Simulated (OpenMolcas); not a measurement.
# [SiF3]− (SMILES F[Si-](F)F): levels of theory compared

We compute a comparison of 6 runs (HF/STO-3G, UHF/STO-3G, M06-2X/STO-3G, UPBE/STO-3G, MP2/STO-3G, ACPF/STO-3G) of [SiF3]−. 

Program for the calculation: OpenMolcas 26.06.

2 further runs of the same task are left out: 1 that didn't finish, 1 set aside as unsound or not needed.

## 1. Starting point

[SiF3]−: 4 atoms, total charge -1, spin state singlet. SMILES: `F[Si-](F)F`. The Si1–F4 distance was set to 2.545 Å, away from the relaxed value. At this shape a bond of the SMILES string is far longer than usual.

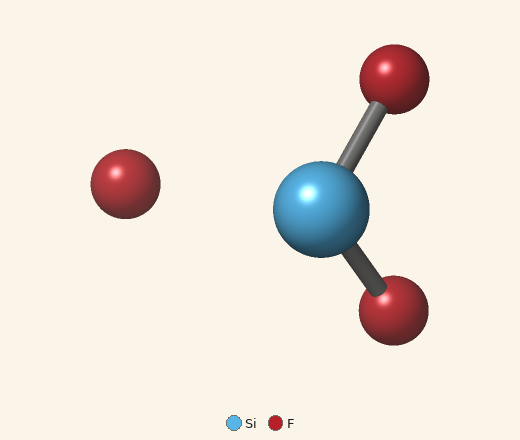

Viewed from a chosen angle; silicon blue, fluorine red.

## 2. The energy at HF/STO-3G (run 1)

run.input reads:

```
&GATEWAY
BasLib=$CurrDir
Coord
4
angstrom
Si       0.361558       0.621182       1.140223
F        1.794338       0.584452       0.238223
F       -0.321282       1.865662       0.212363
F       -0.736530      -1.225060      -0.225300
Basis=STO-3G
Group=NoSym
&SEWARD
&SCF
Charge=-1
Thresholds=1e-10 1e-07 1e-07 1e-05
PrOrbitals=1 1
```

The basis set STO-3G is read from a file made from the Basis Set Exchange's data (not shown).

On the command line:

```
$ export MOLCAS_MEM=1860
$ pymolcas run.input > run.log
```

Output:

```text
--- Start Module: gateway ---
[...]
--- Stop Module: gateway /rc=_RC_ALL_IS_WELL_ ---
--- Start Module: seward ---
[...]
      Basis functions           24
--- Stop Module: seward /rc=_RC_ALL_IS_WELL_ ---
--- Start Module: scf ---
[...]
       Convergence after  16 Iterations
[...]
::    Total SCF energy                               -579.4401422603
[...]
      Total spin, S                                     0.0000000000
[...]
      Total electronic charge=   42.000000
      Total            charge=   -1.000000
[...]
      Dipole Moment (debye):
      Origin of the operator (angstrom)=    0.2837    0.4784    0.4258
                   X=  1.6384E+00               Y=  2.7368E+00               Z=  1.7149E+00           Total=  3.6215E+00
      Center of Charge (angstrom)
[...]
--- Stop Module: scf /rc=_RC_ALL_IS_WELL_ ---
[...]
```

Run time: 1.4 s. Hardware: 1 thread of Arm Neoverse V2, shared host; peak memory 0.37 GiB.

## 3. The energy at UHF/STO-3G (run 2)

run.inp reads:

```
&GATEWAY
  BasLib
  $CurrDir
  Coord
  4
  angstrom
  Si       0.361558       0.621182       1.140223
  F        1.794338       0.584452       0.238223
  F       -0.321282       1.865662       0.212363
  F       -0.736530      -1.225060      -0.225300
  Basis
  STO-3G
  Group
  NoSym

&SEWARD

&SCF
  UHF
  Charge
  -1
  Thresholds
  1e-10 1e-07 1e-07 1e-05
  Scramble
  0.25
  PrOrbitals
  1 1
```

The basis set STO-3G is read from a file made from the Basis Set Exchange's data (not shown).

On the command line:

```
$ export MOLCAS_MEM=1860
$ pymolcas run.inp > run.log
```

Output:

```text
--- Start Module: gateway ---
[...]
--- Stop Module: gateway /rc=_RC_ALL_IS_WELL_ ---
--- Start Module: seward ---
[...]
      Basis functions           24
--- Stop Module: seward /rc=_RC_ALL_IS_WELL_ ---
--- Start Module: scf ---
[...]
       Convergence after  39 Iterations
[...]
::    Total SCF energy                               -579.4732577764
[...]
      Total spin, S                                     0.4797378557
[...]
      Total electronic charge=   42.000000
      Total            charge=   -1.000000
[...]
      Dipole Moment (debye):
      Origin of the operator (angstrom)=    0.2837    0.4784    0.4258
                   X= -1.9379E-01               Y= -3.3611E-01               Z= -1.2201E-01           Total=  4.0671E-01
      Center of Charge (angstrom)
[...]
--- Stop Module: scf /rc=_RC_ALL_IS_WELL_ ---
[...]
```

It took 1.9 s on 1 thread of Arm Neoverse V2, shared host; peak memory 0.37 GiB.

Runs 3 to 5 aren't shown in full; the table further down has their settings and results.

## 4. A single-point energy at ACPF/STO-3G (run 6)

run.inp reads:

```
>>> EXPORT MOLCAS_PRINT=2
&GATEWAY
BasLib=$CurrDir
Coord
4
angstrom
Si       0.361558       0.621182       1.140223
F        1.794338       0.584452       0.238223
F       -0.321282       1.865662       0.212363
F       -0.736530      -1.225060      -0.225300
Basis=STO-3G
Group=NoSym
&SEWARD
&SCF
Charge=-1
Thresholds=1e-10 1e-07 1e-07 1e-05
PrOrbitals=1 1
&MOTRA
Frozen=8
&GUGA
Electrons=26
Spin=1
Inactive=13
Active=0
CIAll=1
&CPF
ACPF
```

The basis set STO-3G is read from a file made from the Basis Set Exchange's data (not shown).

On the command line:

```
$ export MOLCAS_MEM=1860
$ pymolcas run.inp > run.log
```

Output:

```text
--- Start Module: gateway ---
[...]
--- Stop Module: gateway /rc=_RC_ALL_IS_WELL_ ---
[...]
      Basis functions           24
[...]
       Convergence after  16 Iterations
[...]
::    Total SCF energy                               -579.4401422603
[...]
      Total spin, S                                     0.0000000000
[...]
      *** WARNING: Default frozen orbitals is overwritten by user input.
      *** Default values:   5
[...]
--- Start Module: guga ---
[...]
--- Stop Module: guga /rc=_RC_ALL_IS_WELL_ ---
--- Start Module: cpf ---
[...]
      Active orbitals                            0       0
[...]
      Spin quantum number                      0.0
[...]
     FINAL ACPF ENERGY        -579.57129538
     FINAL CORRELATION ENERGY   -0.13115312  REFERENCE ENERGY    -579.44014226
[...]
      Title:  ACPF natural orbitals
[...]
      Total electronic charge=   42.000000
      Total            charge=   -1.000000
[...]
      Dipole Moment (debye):
      Origin of the operator (angstrom)=    0.2837    0.4784    0.4258
                   X= -5.9817E-01               Y= -1.0251E+00               Z= -1.1725E+00           Total=  1.6684E+00
      Quadrupole Moment (debye*angstrom):
[...]
--- Stop Module: cpf /rc=_RC_ALL_IS_WELL_ ---
[...]
```

Wall time 1.6 s (1 thread of Arm Neoverse V2, shared host); peak memory 0.37 GiB.

## 5. The series

```tsv
run	level	scramble	integration grid	energy (Eh)	HOMO energy (eV)	LUMO energy (eV)	HOMO–LUMO gap (eV)	wall time
1	HF/STO-3G	–	–	-579.440142	3.37	14.38	11.01	1.4 s
2	UHF/STO-3G	0.25	–	-579.473258	4.82	15.97	11.15	1.9 s
3	M06-2X/STO-3G	–	UltraFine	-581.090466	5.27	12.28	7.01	5.7 s
4	UPBE/STO-3G	0.25	UltraFine	-580.649051	9.29	11.09	1.80	7.5 s
5	MP2/STO-3G	–	–	-579.528145	3.37	14.38	11.01	1.4 s
6	ACPF/STO-3G	–	–	-579.571295	3.37	14.38	11.01	1.6 s
```

## 6. What came out

```
                                                    quantity          value
                                         run 6: total energy  -579.57130 Eh
                  run 6: HOMO energy (Hartree–Fock orbitals)        3.37 eV
                  run 6: LUMO energy (Hartree–Fock orbitals)       14.38 eV
run 6: HOMO–LUMO gap (to an unbound level, set by the basis)       11.01 eV
          run 6: correlation energy (8 core orbitals frozen)     -131.2 mEh
```

Below the UHF energy at the same shape and in the same basis (STO-3G): MP2 -54.9 mEh; ACPF -98.0 mEh. Some of these start from another determinant than that one, so these aren't their correlation energies. Over runs 1, 2, 3, 4 the HOMO–LUMO gap runs from 1.80 eV (UPBE/STO-3G) to 11.15 eV (UHF/STO-3G). The empty levels of an anion lie above zero and hang on the basis. Totals of different functionals can't be ranked against each other. In runs 1, 2, 3, 4, 5, 6 the HOMO lies above zero, so the outermost electron may be held by the basis alone. In runs 1, 2, 3, 4, 5, 6 the basis is minimal, so the values are rough. Spin contamination of the reference: run 2 ⟨S²⟩ = 0.71. Where it is this large, the reference is a mixture of spin states, and values that rest on it are in doubt. All runs together took 20 s, the longest 7.5 s.
